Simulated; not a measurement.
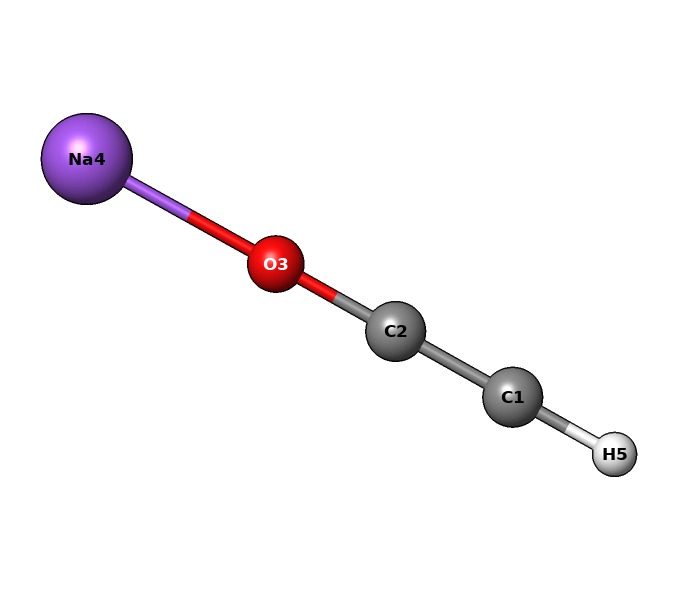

The atoms are numbered. Computed geometry: PBE-D4/def2-SVP optimisation. No frequency run is at hand to confirm it as a minimum.

Give the bond lengths.

```json
{"bond": "C1–C2", "length (Å)": "1.237"}
{"bond": "C1–H5", "length (Å)": "1.076"}
{"bond": "C2–O3", "length (Å)": "1.268"}
{"bond": "O3–Na4", "length (Å)": "1.992"}
```

Run time: the run behind this (5 atoms in its input) needed 7.5 s of wall time on 2 threads of Arm Neoverse V2. The host was shared, and the program was a development build.
